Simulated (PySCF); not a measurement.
**Excited-state calculation of C$_{4}$H$_{12}$Si$_{2}$**

C$_{4}$H$_{12}$Si$_{2}$, computed with TDDFT LDA/def2-SVPD, vertical, gas phase, core orbitals frozen in the response (PySCF 2.14.0).

The geometry comes from this level: GFN2-xTB. It belongs to a series of runs on one base structure; here: LDA/def2-SVPD; 25 states; damp 0.3; aux def2-qzvpp-jkfit.

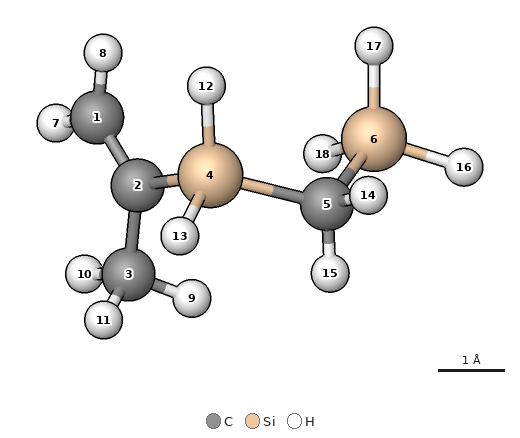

Figure 1. The structure as given in the input (ball-and-stick view, seen at a tilt; atoms are numbered from 1 in the order of the input). Bond lengths as drawn: C–C 1.33 to 1.50 Å, C–H 1.08 to 1.09 Å, C–Si 1.89 to 1.90 Å and H–Si 1.46 to 1.47 Å.

## Input file
```
{"job": {"kind": "uv", "xc": "LDA", "basis": "def2-SVPD", "nstates": 25, "ntriplets": 5, "tda": false, "scf": {"damp": 0.3, "aux": "def2-qzvpp-jkfit"}}, "charge": 0, "multiplicity": 1}
C     -1.488605     1.342601     1.161842
C     -1.241243     0.227931     0.488648
C     -2.017613    -0.113046    -0.747572
Si     0.104995    -0.989605     1.014091
C      1.450765    -1.062919    -0.330613
Si     2.228625     0.607097    -0.793989
H     -2.251635     2.044622     0.856633
H     -0.939297     1.603116     2.050850
H     -1.347968    -0.178446    -1.604794
H     -2.780168     0.635422    -0.957677
H     -2.500672    -1.082856    -0.632375
H      0.686128    -0.562471     2.291683
H     -0.493658    -2.326127     1.178322
H      2.238539    -1.736939     0.005984
H      1.031739    -1.519686    -1.227941
H      3.254864     0.396678    -1.822202
H      2.850607     1.211444     0.385537
H      1.205836     1.509502    -1.328085
```

The first line tells a small driver script what to run in PySCF; the rest is the geometry in Å.

Hardware: 1 CPU thread, shared host.

Run as:
```bash
OMP_NUM_THREADS=1 python <driver script> task.json out
```

## Output
```
damping 0.30 in the first 6 cycles
final grid: 133152 points
cycle   1  E = -734.3574127154  dE =  1.139e-01  |g| = 6.515e-01  |ddm| = 5.991e+00
cycle   2  E = -734.3883191265  dE = -3.091e-02  |g| = 5.640e-01  |ddm| = 1.631e+00
cycle   3  E = -734.3912481266  dE = -2.929e-03  |g| = 5.579e-01  |ddm| = 1.461e+00
cycle   4  E = -734.3720049707  dE =  1.924e-02  |g| = 6.017e-01  |ddm| = 1.548e+00
cycle   5  E = -734.3177296128  dE =  5.428e-02  |g| = 7.591e-01  |ddm| = 1.802e+00
cycle   6  E = -733.6602790169  dE =  6.575e-01  |g| = 1.626e+00  |ddm| = 3.725e+00
cycle   7  E = -730.5858030699  dE =  3.074e+00  |g| = 3.769e+00  |ddm| = 7.790e+00
cycle   8  E = -734.4152530202  dE = -3.829e+00  |g| = 4.696e-01  |ddm| = 5.986e+00
cycle   9  E = -734.4706575793  dE = -5.540e-02  |g| = 1.389e-01  |ddm| = 7.957e-01
cycle  10  E = -734.4763973316  dE = -5.740e-03  |g| = 4.594e-02  |ddm| = 3.740e-01
cycle  11  E = -734.4768128537  dE = -4.155e-04  |g| = 2.685e-02  |ddm| = 8.796e-02
cycle  12  E = -734.4769997882  dE = -1.869e-04  |g| = 6.367e-03  |ddm| = 3.875e-02
cycle  13  E = -734.4770100839  dE = -1.030e-05  |g| = 1.895e-03  |ddm| = 1.243e-02
cycle  14  E = -734.4770111179  dE = -1.034e-06  |g| = 4.716e-04  |ddm| = 3.732e-03
cycle  15  E = -734.4770111962  dE = -7.825e-08  |g| = 8.601e-05  |ddm| = 1.156e-03
cycle  16  E = -734.4770111981  dE = -1.922e-09  |g| = 2.921e-05  |ddm| = 1.938e-04
cycle  17  E = -734.4770111983  dE = -1.996e-10  |g| = 1.056e-05  |ddm| = 7.083e-05
converged SCF energy = -734.4770111983

Static polarisability (au): isotropic 108.960, principal 100.708 107.370 118.802

Singlet excitations
state   eV       nm        f      main configurations
  1   5.9892    207.0   0.05431   H->L+1 0.62, H->L 0.27
  2   6.1153    202.7   0.00195   H-1->L 0.79, H->L+1 0.09, H-2->L 0.08
  3   6.1598    201.3   0.02710   H-2->L 0.58, H-1->L 0.16, H->L+1 0.15
  4   6.3734    194.5   0.00052   H->L+2 0.89
  5   6.5291    189.9   0.00449   H-3->L 0.97
  6   6.6709    185.9   0.07541   H->L+3 0.42, H->L 0.22, H-2->L 0.09
  7   6.7403    183.9   0.00528   H-1->L+1 0.98
  8   6.8052    182.2   0.00092   H-4->L 0.79, H->L+3 0.18
  9   6.8882    180.0   0.04501   H->L+3 0.31, H->L+4 0.25, H-4->L 0.11
 10   6.9624    178.1   0.02652   H->L+4 0.69
 11   7.0186    176.7   0.01114   H-5->L 0.80
 12   7.0706    175.4   0.00455   H-2->L+1 0.82, H-5->L 0.09
 13   7.1430    173.6   0.00516   H-1->L+2 0.71, H->L+5 0.20
 14   7.1860    172.5   0.01740   H->L+6 0.44, H->L+5 0.38
 15   7.2473    171.1   0.02291   H->L+6 0.52, H->L+5 0.21, H->L+7 0.12
 16   7.3752    168.1   0.00414   H-3->L+1 0.97
 17   7.4135    167.2   0.02401   H->L+7 0.58, H-1->L+3 0.18
 18   7.4559    166.3   0.02520   H-1->L+3 0.67, H-2->L+2 0.17
 19   7.4726    165.9   0.10703   H-2->L+2 0.57, H-1->L+3 0.12, H->L+7 0.11
 20   7.5422    164.4   0.03998   H->L+8 0.87
 21   7.5976    163.2   0.02985   H->L+9 0.92
 22   7.6215    162.7   0.00404   H-1->L+4 0.83, H-3->L+2 0.09
 23   7.6426    162.2   0.00551   H-6->L 0.92
 24   7.7005    161.0   0.00958   H-4->L+1 0.96
 25   7.7423    160.1   0.03098   H-3->L+2 0.74

Triplet excitations (Tamm-Dancoff, eV): 4.5866 5.6950 5.9840 6.0793 6.2987
```

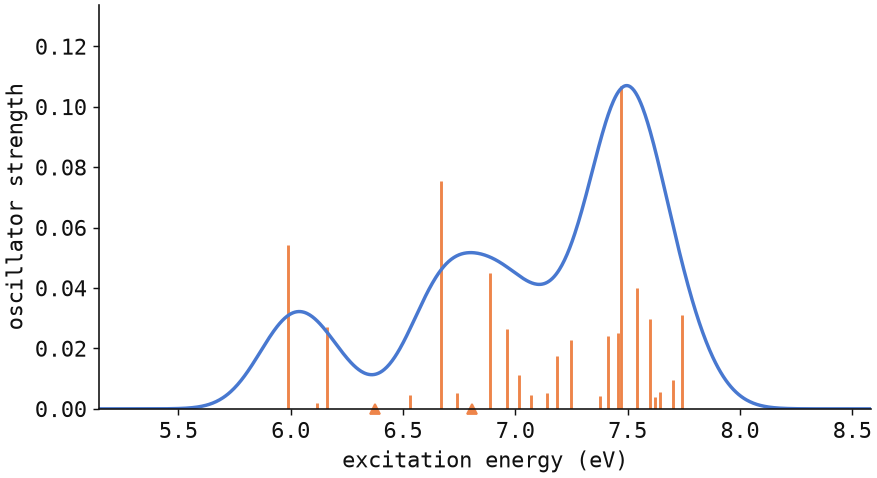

Figure 2. Computed excitations as sticks (degenerate states added up, dark ones marked on the axis), with a Gaussian envelope of 0.35 eV full width at half maximum, scaled to the tallest. Of the 25 states the lowest lies at 5.99 eV (f = 0.054); the strongest line is at 7.47 eV, or 166 nm (f = 0.107).

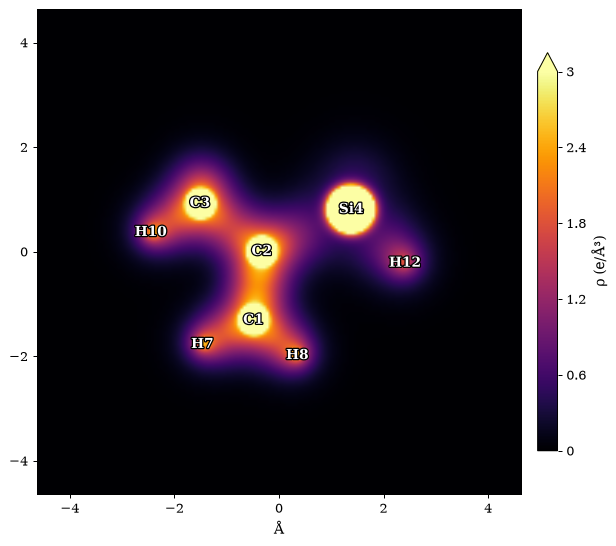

Figure 3. Total electron density on the plane of atoms C1, C2 and Si4. C–C (1.33 Å): ρ is about 2.3 e/Å³ halfway. Si–H (1.47 Å): ρ is about 0.78 e/Å³ halfway.

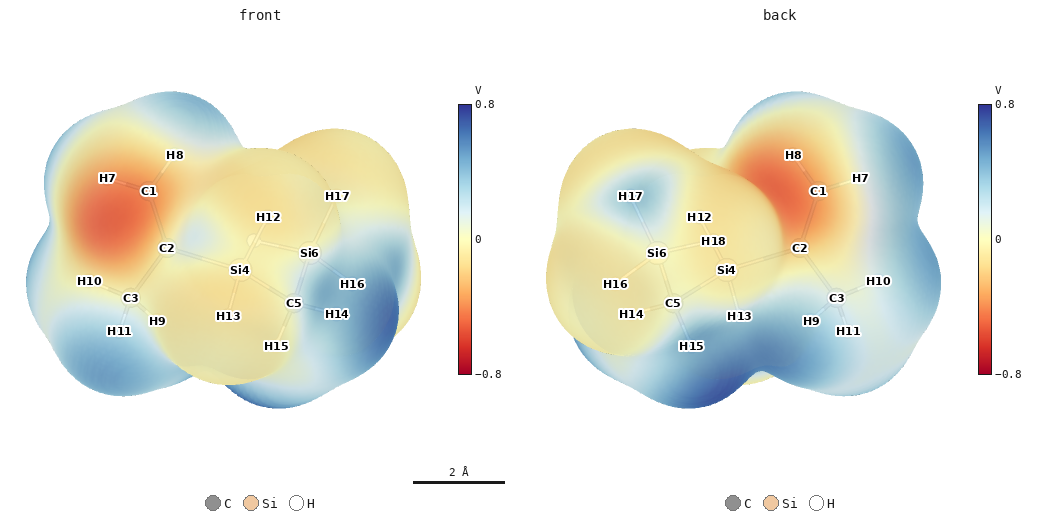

Figure 4. The electrostatic potential painted on the density surface at 0.001 e/bohr³, seen at a tilt and from behind; the colour scale runs from red (negative) to blue (positive).

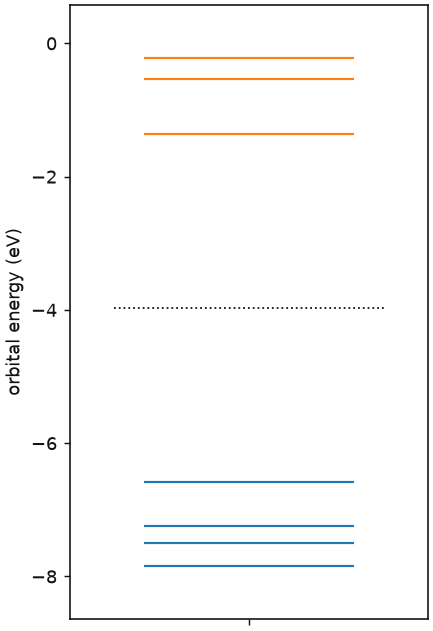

Figure 5. Orbital energies near the frontier; the dotted line parts filled from empty levels, and levels within 0.02 eV of each other stand side by side. Highest filled −6.58 eV, lowest empty −1.36 eV, 5.22 eV apart.

## Summary

| quantity | value |
| --- | --- |
| outcome | converged |
| total energy | −734.477011 hartree |
| HOMO | −6.58 eV |
| LUMO | −1.36 eV |
| dipole moment | 0.77 D |
| mean polarisability | 108.96 a.u. |
| lowest singlet excitation | 5.99 eV |
| wall time | 43 s |
| peak memory | 0.62 GiB |

## Remarks

Settings chosen away from the usual ones: LDA/def2-SVPD; 25 states; damp 0.3; aux def2-qzvpp-jkfit.

Hardware: one thread of Intel Xeon at 2.6 GHz. The machine was shared with other jobs.
